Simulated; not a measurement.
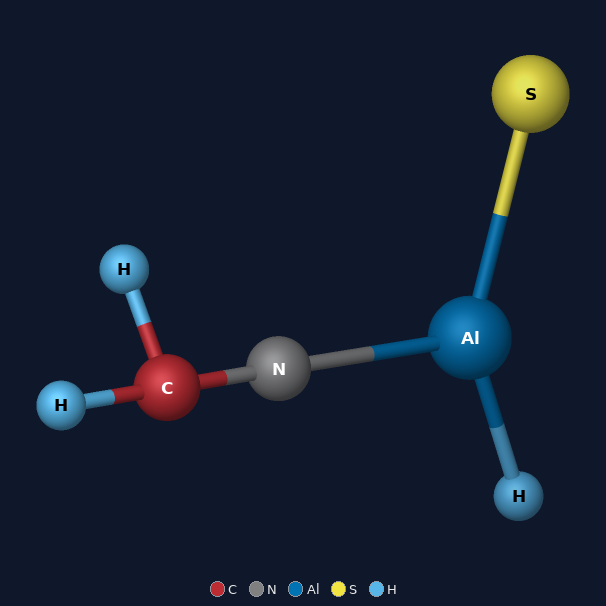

The structure as it stands in the input.

Input file:

```yaml
crystal:
  periodic: [false, false, false]
  atoms:
    - {symbol: C, position_ang: [-0.559302, -2.101441, -0.480875]}
    - {symbol: N, position_ang: [-0.290437, -0.997923, -0.397660]}
    - {symbol: Al, position_ang: [0.168528, 0.894285, -0.268659]}
    - {symbol: S, position_ang: [0.553064, 1.244655, 1.794149]}
    - {symbol: H, position_ang: [-0.813840, -3.146381, -0.559283]}
    - {symbol: H, position_ang: [0.116536, 1.557621, -1.672246]}
    - {symbol: H, position_ang: [-0.944281, -2.204590, 0.501343]}
basis:
  gaussian: {orbitals: def2-SVP}
total_charge: 1
hamiltonian: {xc: pbe, dispersion: d4}
relax: {f_tol: 0.03, max_steps: 250}
```

Command:

```sh
dft run in.yaml --threads 2 --pin off --events-out ev --progress --plain --max-ram 4352MiB
```

Result (its end):

```
mean field -19981.94897255 eV, -734.3230804896 hartree, gradient 2.3e-5 eV, S^2 0.000000; 1 other end points of the search recorded, 0 dependent functions left out
the calculation of the forces begins
reference -19981.94900814 eV, -734.3230817978 hartree; 22, 22 occupied and 57, 57 virtual orbitals, 902 factors
Total energy: -19982.09056824 eV, -734.3282840353 hartree
Atom 0 at    -0.600807    -1.998287     0.061066 Å, force    -0.001430    -0.004524    -0.000660 eV/Å
Atom 1 at    -0.265570    -0.758841     0.008834 Å, force    -0.002654    -0.010467     0.002619 eV/Å
Atom 2 at     0.164068     0.954534    -0.678456 Å, force    -0.000209    -0.002600     0.005736 eV/Å
Atom 3 at     0.110671     0.341632     1.399112 Å, force    -0.000058     0.001220    -0.004062 eV/Å
Atom 4 at    -0.796308    -2.524063    -0.892091 Å, force     0.001975     0.006298     0.006230 eV/Å
Atom 5 at     0.314570     1.771932    -2.002497 Å, force     0.000273     0.001613    -0.002286 eV/Å
Atom 6 at    -0.696357    -2.540679     1.020801 Å, force     0.002103     0.008462    -0.007577 eV/Å
Dipole moment:    -0.042209    -0.037444    -0.583605 e Å
```

Timing: a run of the calculation behind this (7 atoms in its input) needed 20 s on 2 threads of Arm Neoverse V2. The host was shared, and the program was a development build.
